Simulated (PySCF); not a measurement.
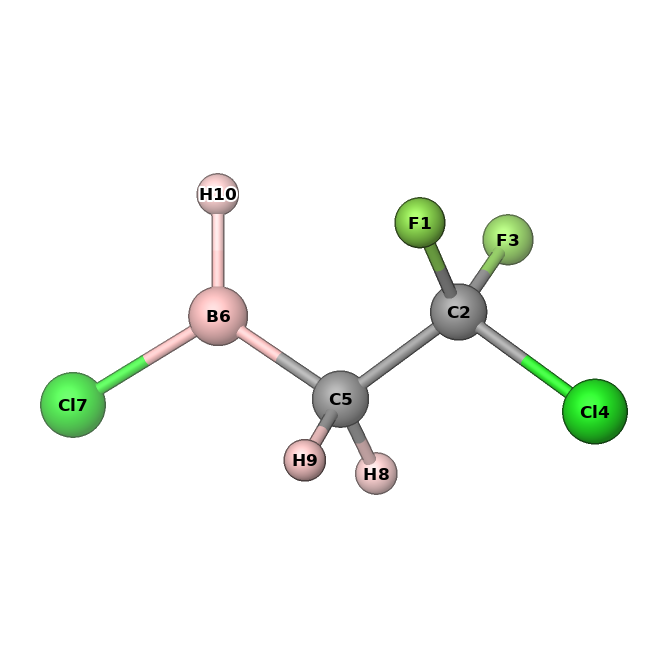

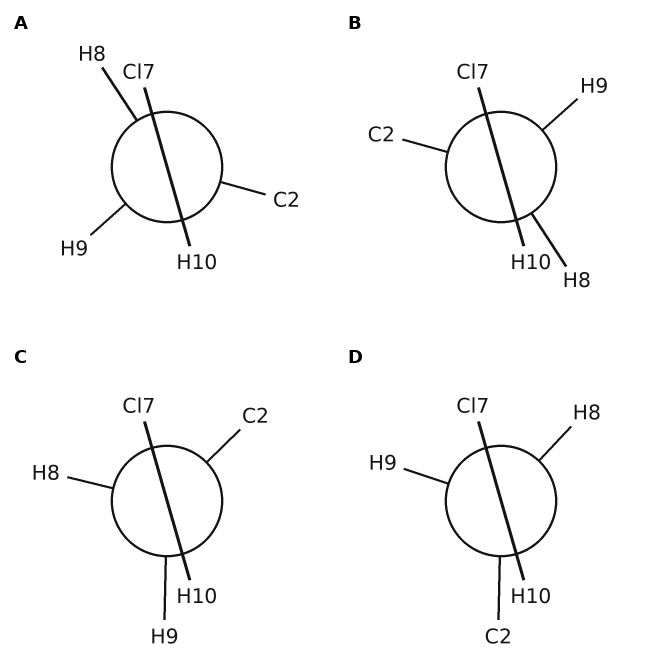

Distant atoms are faded towards the background colour. Bonds that would overlap in a projection are set slightly apart. The geometry was computed by an optimisation with PBE0-D3(BJ)/def2-SVP. No frequency run is at hand to confirm it as a minimum.

Question: Which Newman projection shows the view along B6–C5, with B6 in front?

Answer: D. The torsion angle Cl7–B6–C5–C2 is −179°, antiperiplanar (anti).

Run time: a run of the PBE0-D3(BJ)/def2-SVP geometry optimisation behind this (10 atoms in its input) took 40 s on one thread of Arm Neoverse V1, with a peak memory of 0.51 GiB. The host was shared with other jobs, which can slow a run.
